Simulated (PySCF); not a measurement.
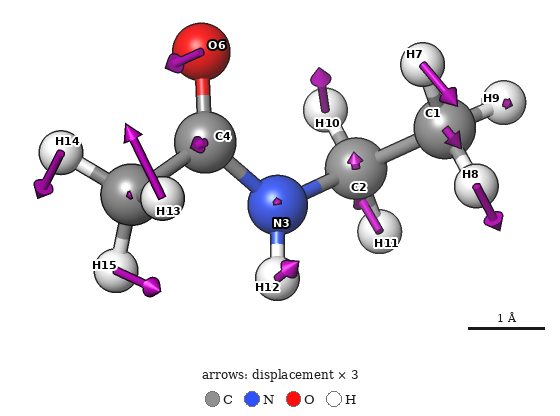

This is a relaxation of C₄H₉NO. The starting structure is drawn; purple arrows show the displacements, magnified 3 times. The two geometries are superimposed by the best rigid fit.

The picture is a ball-and-stick view, seen at a tilt.

The start comes from MMFF94s.

Level of theory: PBE0-D3(BJ)/def2-SVP geometry optimisation, gas phase (PySCF 2.14.0, density-fitted response routines). 

**Atoms of which element are displaced furthest, and by how much?**

Hydrogen: up to 0.38 Å, against 0.26 Å for oxygen.

**What did the optimiser do to the structure, and how much energy did it gain?**

The atom that moves furthest after the best rigid fit is an H atom (0.38 Å). By element the largest moves are H 0.38 Å, O 0.26 Å, C 0.12 Å, N 0.04 Å. Some distances before and after: C–N 1.376 → 1.363 Å, C–O 1.226 → 1.215 Å, C–C 1.505 → 1.513 Å, C–H 1.094 → 1.101 Å. Bond angles that change, for instance: N–C–H 109.3° → 105.9°, C–C–H 110.9° → 113.5°, H–C–H 109.5° → 107.5°. After 10 geometry steps the energy has fallen by 4.83 kJ/mol. The run took 84 s on 1 thread of Intel(R) Xeon(R) Platinum 8259CL CPU @ 2.50GHz, with other jobs on the host.
